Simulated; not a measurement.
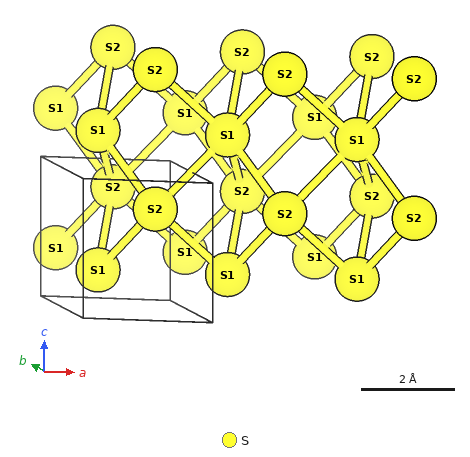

*The input geometry (ball-and-stick view of the cell of the calculation, repeated 3 × 2 × 2, seen slightly off an axis; atoms are numbered from 1 in the order of the input). An atom can appear more than once, as a periodic image.*

S: geometry relaxation (part 1 of 2)

The run: geometry relaxation of S (P6₃/mmc, 2 atoms in the cell). Method and program: DFT, PBEsol, PAW with the program's default frozen-core files, scalar-relativistic, no spin polarisation.

Its volume is 0.68 times that of the source entry. It belongs to a series of runs on one base structure; here: shape and atoms relaxed at 0.68 of the volume. Figures and captions count atoms from 1; the log counts them from 0 in places.

Log:
```
Engine: dft, aarch64-unknown-linux-gnu
Pseudopotentials: kind: paw
Pseudopotential: S, paw, valence charge 6, recommended cutoff 420 eV (normal), S.paw
Functional definition: PBEsol
  exchange = pbesol_x
  correlation = pbesol_c
Crystal: 2 atoms, lattice volume = 21.759 Å³
Basis set: ecut = 420 eV, 407 PW (Γ), exchange–correlation on 40×40×48 points (8 copies of the dense FFT grid, shifted against one another)
Bands: 10, of which v1, the nominal top of the filled ones, is band 6 counted from 1 (5 counted from 0)
Symmetry: 24 space group operations
Space group: P63/mmc (ITA 194), of the structure as read, at distance tolerance 2.8e-5 Å
k-points: 135 of 1800
Non-local potential: S, projectors of the file, l = 0: 2, l = 1: 2, l = 2: 2
PAW form: soft (Blöchl's): semilocal exchange-correlation on the pseudo side does not see the compensation charge
PAW frozen core: S, regenerated for the run's functional, and the local potential with it (the file was generated under x = pbe(κ = 0.804, μ = 0.2195149727645171), c = pbe(β = 0.06672455060314922))
PAW one-centre angular grid: S, 110 points (default); XC on 64 Gauss nodes
Initial density: superposition of atomic densities (neutral atoms: chi_scale 0, normalization atom), corrected by the library's trained network
Initial wavefunctions: pseudopotential atomic-orbital guess
Functional: x = pbesol(κ = 0.804, μ = 0.12345679012345678), c = pbesol(β = 0.046)
SCF iter   1: F=—  HF=-1766.827068 eV  |F-HF|=—  |Δ(HF+E_count)|=         —  Δρ=9.50e-3  dr2=1.02e-2  ethr=1.77e-3  ⟨swp⟩=5.2  Hψ=9615  notcnv=0
preconditioner: auto → none  [metal: Δε(μ)=0.052 eV  Ē_g=14.096 eV  σ=0.050 eV  W_gap=0.24  n_scr=2 (ndim 8)  ℏωp=27.6 eV  f_vac=0.000  D(μ)=0.70/eV (n_scr^D=2)  sad-step TF]
SCF iter   2: F=—  HF=-1766.825752 eV  |F-HF|=—  |Δ(HF+E_count)|=   1.32e-3  Δρ=5.70e-3  dr2=4.03e-3  ethr=8.53e-5  ⟨swp⟩=1.0  Hψ=2431  notcnv=0
SCF iter   3: F=—  HF=-1766.825554 eV  |F-HF|=—  |Δ(HF+E_count)|=   1.98e-4  Δρ=6.29e-4  dr2=4.25e-5  ethr=3.36e-5  ⟨swp⟩=2.2  Hψ=2165  notcnv=0
SCF iter   4: F=—  HF=-1766.825560 eV  |F-HF|=—  |Δ(HF+E_count)|=   5.69e-6  Δρ=9.34e-5  dr2=7.30e-7  ethr=3.54e-7  ⟨swp⟩=2.0  Hψ=2155  notcnv=0
iter 5 did not close the SCF: its close was put off for the readings that it lacked (scf_convergence_deferred on its scf_iter line)
SCF iter   5: F=-1766.825560 eV  HF=-1766.825560 eV  |F-HF|=1.16e-8  |Δ(HF+E_count)|=   3.68e-7  Δρ=1.27e-5  dr2=2.57e-8  ethr=6.09e-9  ⟨swp⟩=1.1  Hψ=1396  notcnv=0
SCF iter   6: F=-1766.825560 eV  HF=-1766.825560 eV  |F-HF|=8.00e-11  |Δ(HF+E_count)|=   6.93e-9  Δρ=1.28e-6  dr2=2.03e-10  ethr=2.15e-10  ⟨swp⟩=4.8  Hψ=6856  notcnv=0
SCF 1 converged in 6 iterations: F = -1766.825560 eV  dr2 = 2.03e-10
  greatest PAW one-centre occupation: 0.889 electrons in one spin orbital (limit 2), on the S atom at site 1 (counted from 0), in its partial waves of l = 0
relax step   1: F+E_penalty+E_count = -1766.82556018 eV  Δ(F+E_penalty+E_count) = +0.000e0 eV  max|allowed force component| = 1.064e-16 eV/Å  Δτ_max = 0.0000 Å  P = +72.334 GPa  Ω = 21.759 Å³  fix = [volume]  reactions: volume +72.334 GPa  (6 SCF iters, accepted)
Basis set: ecut = 420 eV, 431 PW (Γ), exchange–correlation on 40×40×48 points (8 copies of the dense FFT grid, shifted against one another)
Initial density: handed on by an earlier stage of this run
Initial wavefunctions: those handed on with the density
iter 1 solved again at ethr=2.54e-5 eV; its pass at ethr=3.10e-3 eV (dr2=3.05e-3 eV) is discarded
SCF iter   1: F=—  HF=-1766.997275 eV  |F-HF|=—  |Δ(HF+E_count)|=         —  Δρ=4.69e-3  dr2=2.68e-3  ethr=2.54e-5  ⟨swp⟩=1.8  Hψ=11638  notcnv=0
preconditioner: auto → none  [metal: Δε(μ)=0.045 eV  Ē_g=13.947 eV  σ=0.050 eV  W_gap=0.22  n_scr=2 (ndim 8)  ℏωp=27.6 eV  f_vac=0.000  D(μ)=0.77/eV (n_scr^D=2)]
SCF iter   2: F=—  HF=-1766.996671 eV  |F-HF|=—  |Δ(HF+E_count)|=   6.04e-4  Δρ=2.03e-3  dr2=4.50e-4  ethr=2.23e-5  ⟨swp⟩=1.0  Hψ=1350  notcnv=0
SCF iter   3: F=—  HF=-1766.996588 eV  |F-HF|=—  |Δ(HF+E_count)|=   8.32e-5  Δρ=1.73e-4  dr2=2.53e-6  ethr=3.75e-6  ⟨swp⟩=1.1  Hψ=1443  notcnv=0
SCF iter   4: F=—  HF=-1766.996613 eV  |F-HF|=—  |Δ(HF+E_count)|=   2.54e-5  Δρ=2.09e-5  dr2=3.74e-8  ethr=2.11e-8  ⟨swp⟩=2.2  Hψ=2043  notcnv=0
iter 5 did not close the SCF: its close was put off for the readings that it lacked (scf_convergence_deferred on its scf_iter line)
SCF iter   5: F=-1766.996613 eV  HF=-1766.996613 eV  |F-HF|=2.86e-10  |Δ(HF+E_count)|=  9.68e-10  Δρ=1.82e-6  dr2=4.97e-10  ethr=3.12e-10  ⟨swp⟩=2.1  Hψ=2126  notcnv=0
SCF iter   6: F=-1766.996613 eV  HF=-1766.996613 eV  |F-HF|=9.09e-12  |Δ(HF+E_count)|=  2.20e-10  Δρ=4.23e-7  dr2=2.01e-11  ethr=4.14e-12  ⟨swp⟩=3.7  Hψ=5945  notcnv=0
SCF 2 converged in 6 iterations: F = -1766.996613 eV  dr2 = 2.01e-11
relax step   2: F+E_penalty+E_count = -1766.99661326 eV  Δ(F+E_penalty+E_count) = -1.711e-1 eV  max|allowed force component| = 3.469e-17 eV/Å  Δτ_max = 0.0000 Å  P = +67.863 GPa  Ω = 21.759 Å³  energy of the carried Pulay correction = -1.411e-5 eV  fix = [volume]  reactions: volume +67.863 GPa  (6 SCF iters, dr2 threshold 2.00e-7 eV, accepted)
Basis set: ecut = 420 eV, 437 PW (Γ), exchange–correlation on 40×40×48 points (8 copies of the dense FFT grid, shifted against one another)
iter 1 solved again at ethr=1.50e-5 eV; its pass at ethr=3.10e-3 eV (dr2=1.80e-3 eV) is discarded
SCF iter   1: F=—  HF=-1767.029519 eV  |F-HF|=—  |Δ(HF+E_count)|=         —  Δρ=3.67e-3  dr2=1.64e-3  ethr=1.50e-5  ⟨swp⟩=1.3  Hψ=11608  notcnv=0
preconditioner: auto → none  [metal: Δε(μ)=0.037 eV  Ē_g=13.825 eV  σ=0.050 eV  W_gap=0.18  n_scr=2 (ndim 8)  ℏωp=27.6 eV  f_vac=0.000  D(μ)=0.73/eV (n_scr^D=2)]
SCF iter   2: F=—  HF=-1767.029175 eV  |F-HF|=—  |Δ(HF+E_count)|=   3.44e-4  Δρ=1.63e-3  dr2=2.88e-4  ethr=1.37e-5  ⟨swp⟩=1.0  Hψ=1352  notcnv=0
SCF iter   3: F=—  HF=-1767.029128 eV  |F-HF|=—  |Δ(HF+E_count)|=   4.72e-5  Δρ=1.46e-4  dr2=1.73e-6  ethr=2.40e-6  ⟨swp⟩=1.0  Hψ=1358  notcnv=0
SCF iter   4: F=—  HF=-1767.029166 eV  |F-HF|=—  |Δ(HF+E_count)|=   3.83e-5  Δρ=1.32e-5  dr2=1.59e-8  ethr=1.44e-8  ⟨swp⟩=2.1  Hψ=2060  notcnv=0
iter 5 did not close the SCF: its close was put off for the readings that it lacked (scf_convergence_deferred on its scf_iter line)
SCF iter   5: F=-1767.029166 eV  HF=-1767.029166 eV  |F-HF|=1.28e-10  |Δ(HF+E_count)|=   1.09e-9  Δρ=1.21e-6  dr2=2.17e-10  ethr=1.32e-10  ⟨swp⟩=2.1  Hψ=2176  notcnv=0
SCF iter   6: F=-1767.029166 eV  HF=-1767.029166 eV  |F-HF|=0.00e0  |Δ(HF+E_count)|=  9.78e-11  Δρ=2.25e-7  dr2=4.50e-12  ethr=1.81e-12  ⟨swp⟩=3.4  Hψ=5781  notcnv=0
SCF 3 converged in 6 iterations: F = -1767.029166 eV  dr2 = 4.50e-12
relax step   3: F+E_penalty+E_count = -1767.02916625 eV  Δ(F+E_penalty+E_count) = -3.255e-2 eV  max|allowed force component| = 7.401e-17 eV/Å  Δτ_max = 0.0000 Å  P = +65.243 GPa  Ω = 21.759 Å³  energy of the carried Pulay correction = -2.491e-5 eV  fix = [volume]  reactions: volume +65.243 GPa  (6 SCF iters, dr2 threshold 2.00e-7 eV, accepted)
iter 1 solved again at ethr=5.37e-8 eV; its pass at ethr=3.10e-3 eV (dr2=6.44e-6 eV) is discarded
SCF iter   1: F=—  HF=-1767.029275 eV  |F-HF|=—  |Δ(HF+E_count)|=         —  Δρ=2.57e-4  dr2=8.29e-6  ethr=5.37e-8  ⟨swp⟩=2.6  Hψ=10246  notcnv=0
preconditioner: auto → none  [metal: Δε(μ)=0.009 eV  Ē_g=13.835 eV  σ=0.050 eV  W_gap=0.05  n_scr=2 (ndim 8)  ℏωp=27.6 eV  f_vac=0.000  D(μ)=0.79/eV (n_scr^D=2)]
SCF iter   2: F=—  HF=-1767.029311 eV  |F-HF|=—  |Δ(HF+E_count)|=   3.58e-5  Δρ=1.12e-4  dr2=1.36e-6  ethr=5.37e-8  ⟨swp⟩=1.9  Hψ=2058  notcnv=0
iter 3 did not close the SCF: its close was put off for the readings that it lacked (scf_convergence_deferred on its scf_iter line)
SCF iter   3: F=-1767.029311 eV  HF=-1767.029311 eV  |F-HF|=9.26e-10  |Δ(HF+E_count)|=   2.21e-7  Δρ=1.15e-5  dr2=1.05e-8  ethr=1.13e-8  ⟨swp⟩=1.9  Hψ=2030  notcnv=0
iter 4 did not close the SCF: its close was put off for the readings that it lacked (scf_convergence_deferred on its scf_iter line)
SCF iter   4: F=-1767.029311 eV  HF=-1767.029311 eV  |F-HF|=4.32e-12  |Δ(HF+E_count)|=   1.36e-9  Δρ=6.39e-7  dr2=3.88e-11  ethr=8.74e-11  ⟨swp⟩=1.2  Hψ=1451  notcnv=0
iter 5 did not close the SCF: its close was put off for the readings that it lacked (scf_convergence_deferred on its scf_iter line)
SCF iter   5: F=-1767.029311 eV  HF=-1767.029311 eV  |F-HF|=4.55e-13  |Δ(HF+E_count)|=  5.68e-12  Δρ=4.97e-8  dr2=1.60e-13  ethr=1.00e-12  ⟨swp⟩=1.2  Hψ=1380  notcnv=0
SCF iter   6: F=-1767.029311 eV  HF=-1767.029311 eV  |F-HF|=2.27e-13  |Δ(HF+E_count)|=  2.27e-13  Δρ=1.10e-8  dr2=6.36e-15  ethr=1.00e-12  ⟨swp⟩=3.1  Hψ=4871  notcnv=0
SCF 4 converged in 6 iterations: F = -1767.029311 eV  dr2 = 6.36e-15
relax step   4: F+E_penalty+E_count = -1767.02931062 eV  Δ(F+E_penalty+E_count) = -1.444e-4 eV  max|allowed force component| = 3.701e-17 eV/Å  Δτ_max = 0.0000 Å  P = +65.444 GPa  Ω = 21.759 Å³  energy of the carried Pulay correction = -2.414e-5 eV  fix = [volume]  reactions: volume +65.444 GPa  (6 SCF iters, dr2 threshold 2.00e-7 eV, accepted)
Initial wavefunctions: pseudopotential atomic-orbital guess (no wavefunctions were taken with the density)
iter 1 solved again at ethr=7.07e-8 eV; its pass at ethr=3.10e-3 eV (dr2=8.49e-6 eV) is discarded
SCF iter   1: F=—  HF=-1767.029768 eV  |F-HF|=—  |Δ(HF+E_count)|=         —  Δρ=1.11e-4  dr2=2.38e-7  ethr=7.07e-8  ⟨swp⟩=3.1  Hψ=13588  notcnv=0
preconditioner: auto → none  [metal: Δε(μ)=0.009 eV  Ē_g=13.834 eV  σ=0.050 eV  W_gap=0.04  n_scr=2 (ndim 8)  ℏωp=27.6 eV  f_vac=0.000  D(μ)=0.79/eV (n_scr^D=2)]
SCF iter   2: F=—  HF=-1767.029807 eV  |F-HF|=—  |Δ(HF+E_count)|=   3.85e-5  Δρ=5.65e-5  dr2=6.12e-8  ethr=1.99e-9  ⟨swp⟩=1.2  Hψ=1451  notcnv=0
iter 3 did not close the SCF: its close was put off for the readings that it lacked (scf_convergence_deferred on its scf_iter line)
SCF iter   3: F=-1767.029807 eV  HF=-1767.029807 eV  |F-HF|=3.91e-11  |Δ(HF+E_count)|=   2.24e-7  Δρ=6.67e-7  dr2=7.29e-11  ethr=5.10e-10  ⟨swp⟩=2.0  Hψ=2044  notcnv=0
iter 4 did not close the SCF: its close was put off for the readings that it lacked (scf_convergence_deferred on its scf_iter line)
SCF iter   4: F=-1767.029807 eV  HF=-1767.029807 eV  |F-HF|=4.55e-13  |Δ(HF+E_count)|=  2.59e-11  Δρ=1.83e-7  dr2=2.58e-12  ethr=1.00e-12  ⟨swp⟩=2.2  Hψ=2051  notcnv=0
iter 5 did not close the SCF: its close was put off for the readings that it lacked (scf_convergence_deferred on its scf_iter line)
SCF iter   5: F=-1767.029807 eV  HF=-1767.029807 eV  |F-HF|=4.55e-13  |Δ(HF+E_count)|=  9.09e-13  Δρ=1.71e-8  dr2=2.03e-14  ethr=1.00e-12  ⟨swp⟩=1.0  Hψ=1350  notcnv=0
iter 6 did not close the SCF: its close was put off for the readings that it lacked (scf_convergence_deferred on its scf_iter line)
SCF iter   6: F=-1767.029807 eV  HF=-1767.029807 eV  |F-HF|=4.55e-13  |Δ(HF+E_count)|=    0.00e0  Δρ=1.99e-9  dr2=3.32e-16  ethr=1.00e-12  ⟨swp⟩=1.0  Hψ=1350  notcnv=0
SCF iter   7: F=-1767.029807 eV  HF=-1767.029807 eV  |F-HF|=0.00e0  |Δ(HF+E_count)|=  4.55e-13  Δρ=4.43e-10  dr2=4.06e-17  ethr=1.00e-12  ⟨swp⟩=2.0  Hψ=3884  notcnv=0
SCF 5 converged in 7 iterations: F = -1767.029807 eV  dr2 = 4.06e-17
relax step   5: F+E_penalty+E_count = -1767.02980689 eV  Δ(F+E_penalty+E_count) = -4.963e-4 eV  max|allowed force component| = 3.701e-17 eV/Å  Δτ_max = 0.0000 Å  P = +65.467 GPa  Ω = 21.759 Å³  fix = [volume]  reactions: volume +65.467 GPa  stress off target by 2.50e-1 GPa on what of the cell is left free  SCF on the basis re-selected at this cell (its energy is not comparable with the rows above)  (7 SCF iters)
basis re-selected at this cell: Δ(F+E_penalty+E_count) = -4.963e-4 eV, ΔP = +0.022 GPa vs the last step (what re-selecting the basis moved, of the pressure what is left beyond the Pulay correction that the steps carried, after the strain that the cell walked since its last selection, with what the two solves' SCF thresholds leave and, on support functions, any second-order correction that the steps lacked; it is no measure of the basis error at this ecutwfc). This SCF's stress stands 2.50e-1 GPa from its target on what of the cell is left free (relax.cell.stress_tol is 2.30e-1 GPa) and its largest allowed force component is 3.70e-17 eV/Å (relax.f_tol is 5.00e-3 eV/Å): not within both, so this SCF does not close the relaxation
iter 1 solved again at ethr=3.68e-9 eV; its pass at ethr=3.10e-3 eV (dr2=4.41e-7 eV) is discarded
SCF iter   1: F=—  HF=-1767.029786 eV  |F-HF|=—  |Δ(HF+E_count)|=         —  Δρ=6.68e-5  dr2=5.57e-7  ethr=3.68e-9  ⟨swp⟩=2.7  Hψ=10270  notcnv=0
preconditioner: auto → none  [metal: Δε(μ)=0.007 eV  Ē_g=13.832 eV  σ=0.050 eV  W_gap=0.04  n_scr=2 (ndim 8)  ℏωp=27.6 eV  f_vac=0.000  D(μ)=0.77/eV (n_scr^D=2)]
iter 2 did not close the SCF: its close was put off for the readings that it lacked (scf_convergence_deferred on its scf_iter line)
SCF iter   2: F=-1767.029824 eV  HF=-1767.029824 eV  |F-HF|=2.15e-8  |Δ(HF+E_count)|=   3.79e-5  Δρ=2.94e-5  dr2=9.55e-8  ethr=3.68e-9  ⟨swp⟩=1.8  Hψ=1910  notcnv=0
iter 3 did not close the SCF: its close was put off for the readings that it lacked (scf_convergence_deferred on its scf_iter line)
SCF iter   3: F=-1767.029824 eV  HF=-1767.029824 eV  |F-HF|=4.14e-11  |Δ(HF+E_count)|=   1.58e-8  Δρ=2.75e-6  dr2=6.11e-10  ethr=7.96e-10  ⟨swp⟩=1.8  Hψ=1996  notcnv=0
iter 4 did not close the SCF: its close was put off for the readings that it lacked (scf_convergence_deferred on its scf_iter line)
SCF iter   4: F=-1767.029824 eV  HF=-1767.029824 eV  |F-HF|=2.27e-13  |Δ(HF+E_count)|=  7.14e-11  Δρ=1.16e-7  dr2=1.04e-12  ethr=5.09e-12  ⟨swp⟩=1.4  Hψ=1514  notcnv=0
iter 5 did not close the SCF: its close was put off for the readings that it lacked (scf_convergence_deferred on its scf_iter line)
SCF iter   5: F=-1767.029824 eV  HF=-1767.029824 eV  |F-HF|=2.27e-13  |Δ(HF+E_count)|=  4.55e-13  Δρ=1.56e-8  dr2=1.92e-14  ethr=1.00e-12  ⟨swp⟩=1.0  Hψ=1350  notcnv=0
SCF iter   6: F=-1767.029824 eV  HF=-1767.029824 eV  |F-HF|=2.27e-13  |Δ(HF+E_count)|=  2.27e-13  Δρ=2.23e-9  dr2=4.19e-16  ethr=1.00e-12  ⟨swp⟩=2.9  Hψ=4497  notcnv=0
SCF 6 converged in 6 iterations: F = -1767.029824 eV  dr2 = 4.19e-16
relax step   6: F+E_penalty+E_count = -1767.02982423 eV  Δ(F+E_penalty+E_count) = -1.734e-5 eV  max|allowed force component| = 3.701e-17 eV/Å  Δτ_max = 0.0000 Å  P = +65.414 GPa  Ω = 21.759 Å³  energy of the carried Pulay correction = +1.938e-7 eV  fix = [volume]  reactions: volume +65.414 GPa  (6 SCF iters, dr2 threshold 1.56e-7 eV, accepted)
iter 1 solved again at ethr=6.79e-8 eV; its pass at ethr=3.10e-3 eV (dr2=8.14e-6 eV) is discarded
SCF iter   1: F=—  HF=-1767.029785 eV  |F-HF|=—  |Δ(HF+E_count)|=         —  Δρ=1.04e-6  dr2=8.14e-11  ethr=6.79e-8  ⟨swp⟩=3.1  Hψ=13596  notcnv=0
eigensolver tolerance schedule: the retry pair's looser diagonalisation over-reported the residual by 99976.04 of it (diagonalisation noise at an unbounded share of the residual, at the tolerance the schedule requests for it); recorded, not acted on — ethr = c·dr2/N_el stays at c = 1.0e-1
SCF iter   2: F=—  HF=-1767.029824 eV  |F-HF|=—  |Δ(HF+E_count)|=   3.89e-5  Δρ=6.24e-7  dr2=3.37e-11  ethr=1.00e-12  ⟨swp⟩=3.3  Hψ=2903  notcnv=0
iter 3 did not close the SCF: its close was put off for the readings that it lacked (scf_convergence_deferred on its scf_iter line)
SCF iter   3: F=-1767.029824 eV  HF=-1767.029824 eV  |F-HF|=1.14e-12  |Δ(HF+E_count)|=  5.46e-12  Δρ=4.21e-7  dr2=1.28e-11  ethr=1.00e-12  ⟨swp⟩=1.0  Hψ=1350  notcnv=0
iter 4 did not close the SCF: its close was put off for the readings that it lacked (scf_convergence_deferred on its scf_iter line)
SCF iter   4: F=-1767.029824 eV  HF=-1767.029824 eV  |F-HF|=9.09e-13  |Δ(HF+E_count)|=  1.59e-12  Δρ=1.14e-7  dr2=1.47e-12  ethr=1.00e-12  ⟨swp⟩=1.0  Hψ=1350  notcnv=0
iter 5 did not close the SCF: its close was put off for the readings that it lacked (scf_convergence_deferred on its scf_iter line)
SCF iter   5: F=-1767.029824 eV  HF=-1767.029824 eV  |F-HF|=2.27e-13  |Δ(HF+E_count)|=  1.14e-12  Δρ=6.91e-8  dr2=4.54e-13  ethr=1.00e-12  ⟨swp⟩=1.0  Hψ=1350  notcnv=0
iter 6 did not close the SCF: its close was put off for the readings that it lacked (scf_convergence_deferred on its scf_iter line)
SCF iter   6: F=-1767.029824 eV  HF=-1767.029824 eV  |F-HF|=4.55e-13  |Δ(HF+E_count)|=  2.27e-13  Δρ=3.85e-8  dr2=1.45e-13  ethr=1.00e-12  ⟨swp⟩=1.0  Hψ=1350  notcnv=0
SCF iter   7: F=-1767.029824 eV  HF=-1767.029824 eV  |F-HF|=2.27e-13  |Δ(HF+E_count)|=  2.27e-13  Δρ=2.29e-8  dr2=4.89e-14  ethr=1.00e-12  ⟨swp⟩=2.8  Hψ=4238  notcnv=0
SCF 7 converged in 7 iterations: F = -1767.029824 eV  dr2 = 4.89e-14
relax step   7: F+E_penalty+E_count = -1767.02982400 eV  Δ(F+E_penalty+E_count) = +2.333e-7 eV  max|allowed force component| = 5.089e-17 eV/Å  Δτ_max = 0.0000 Å  P = +65.414 GPa  Ω = 21.759 Å³  fix = [volume]  reactions: volume +65.414 GPa  stress off target by 1.11e-2 GPa on what of the cell is left free  SCF on the basis re-selected at this cell (its energy is not comparable with the rows above)  (7 SCF iters)
```

The run behind this (2 atoms in its input) needed 14 s on one thread of Arm Neoverse V1, with a peak memory of 0.31 GiB. Command: `dft run input.yaml --threads 1 --pin off --max-ram 2048MiB --backend cpu --events-out ev --progress --plain --runs-dir out`. The host was shared, and the program was a development build.
